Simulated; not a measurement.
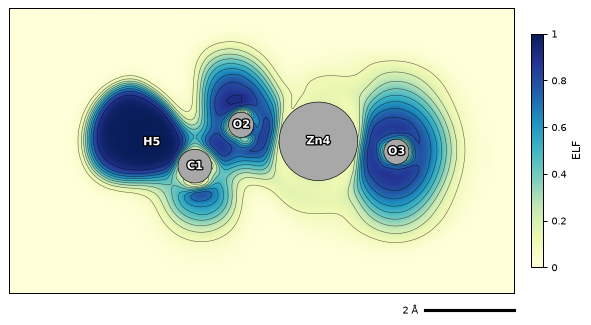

*CH₄O₂Zn. ELF on the plane of atoms C1, O2 and Zn4. Grey discs cover the atomic cores.*

Geometry: PBE0-D4/def2-SVP.

Level of theory: isolated molecule in a Gaussian basis; Kohn-Sham density functional theory, functional PBE0.

The calculation's input:

```
crystal:
  periodic: [false, false, false]
  atoms:
    - {symbol: C, position_ang: [0.108997, 1.308664, -0.819230]}
    - {symbol: O, position_ang: [0.840457, 0.298770, -0.209381]}
    - {symbol: O, position_ang: [-0.328604, -2.325210, 1.838844]}
    - {symbol: Zn, position_ang: [0.185995, -1.027904, 0.757001]}
    - {symbol: H, position_ang: [0.798476, 1.992391, -1.349129]}
    - {symbol: H, position_ang: [-0.467539, 1.935433, -0.106826]}
    - {symbol: H, position_ang: [-0.613053, 0.942101, -1.579218]}
    - {symbol: H, position_ang: [-0.432530, -3.181444, 1.412239]}
basis:
  gaussian: {orbitals: def2-TZVPD}
hamiltonian: {xc: {name: PBE0}}
output: {forces: true, orbitals: {seedname: orbitals}}
```

Command:

```sh
dft run input.yaml --threads 2 --pin off --max-ram 5220MiB --events-out events.jsonl --progress --plain --runs-dir runs
```

Q: Read the bonding off the picture.

A: Atoms in the plane: C, O, Zn and H.
C–O (1.39 Å): the ELF peaks at about 0.85 between the atoms; a shared but strongly polarised pair.
Zn–O (1.77 Å): the ELF peaks at about 0.85 in the valence shell of O, 0.6 Å from its nucleus, and is about 0.25 at the midpoint.
C–H (1.11 Å): the ELF climbs to about 1 towards the hydrogen, as it does in any bond to H; a covalent bond by its length.
The ELF also peaks beside O3 and O2, away from the bonds: lone-pair regions.

The run behind this (8 atoms in its input) took 6.6 s of wall time on 2 threads of Arm Neoverse V1. The host was shared, so the time is rough. The program was a development build.
